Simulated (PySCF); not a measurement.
## NMR shielding calculation, with input and output: C3H10Ge

The run: NMR shielding calculation of C3H10Ge, SMILES CC[CH2][GeH3]. Method and program: GIAO B3LYP/Sadlej pVTZ NMR shielding, non-relativistic, gas phase (PySCF 2.14.0).

The run did not end well. The geometry comes from this level: GFN2-xTB.

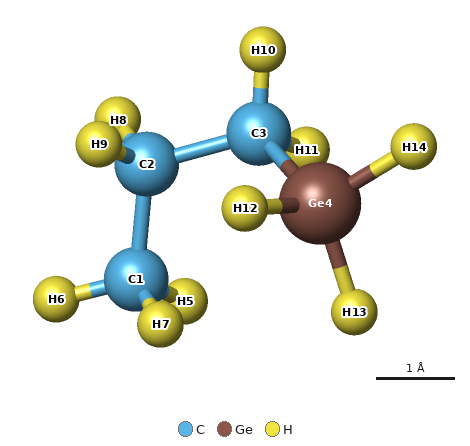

**Figure 1.** The structure (ball-and-stick view, seen at a tilt; atoms are numbered from 1 in the order of the input). Sticks mark near contacts. Bond lengths as drawn: C–C 1.52 Å, C–Ge 1.98 Å, C–H 1.09 Å and Ge–H 1.50 Å.

### Input file
```
{"job": {"kind": "nmr", "xc": "B3LYP", "basis": "Sadlej pVTZ", "pop": false, "scf": {"max_cycle": 3, "guess": "random"}}, "charge": 0, "multiplicity": 1}
C     -1.604028     0.166922    -0.141200
C     -0.834496    -0.348415     1.065346
C      0.550886     0.279508     1.168225
Ge     1.718987    -0.091033    -0.382542
H     -1.698583     1.250318    -0.098180
H     -2.600940    -0.266573    -0.178032
H     -1.080040    -0.096528    -1.060447
H     -1.399146    -0.133462     1.977499
H     -0.732240    -1.434276     0.990346
H      1.049184    -0.092366     2.066696
H      0.456009     1.360851     1.288191
H      1.597704    -1.513740    -0.829873
H      1.419608     0.771504    -1.568123
H      3.156417     0.146816    -0.040047
```

The first line tells a small driver script what to run in PySCF; the rest is the geometry in Å.

Hardware: 1 CPU thread, shared host.

Launch command:
```bash
OMP_NUM_THREADS=1 python <driver script> task.json out
```

### The program's output
```
start from random orthonormal orbitals
final grid: 100384 points
cycle   1  E = -1501.7659620732  dE = -1.245e+03  |g| = 1.022e+02  |ddm| = 2.802e+05
cycle   2  E = -1223.9872127473  dE =  2.778e+02  |g| = 3.023e+01  |ddm| = 4.306e+04
cycle   3  E = -1310.3402517346  dE = -8.635e+01  |g| = 1.050e+02  |ddm| = 2.238e+04
SCF not converged, last energy = -1310.3402517346
```

### Outcome

```tsv
quantity	value
outcome	not converged
total energy	−1310.340252 hartree
HOMO	−416.24 eV
LUMO	−268.32 eV
dipole moment	311.87 D
wall time	7.3 s
peak memory	0.81 GiB
```

### Diagnosis

Some settings of this run were drawn to be unusual or wrong. The run did not converge. At least one of its steps failed, so the values that rest on that step are not results. Spin–orbit coupling is left out, which matters for the heavy atoms.

Hardware: one thread of AMD EPYC 7B13. The machine was shared with other jobs.
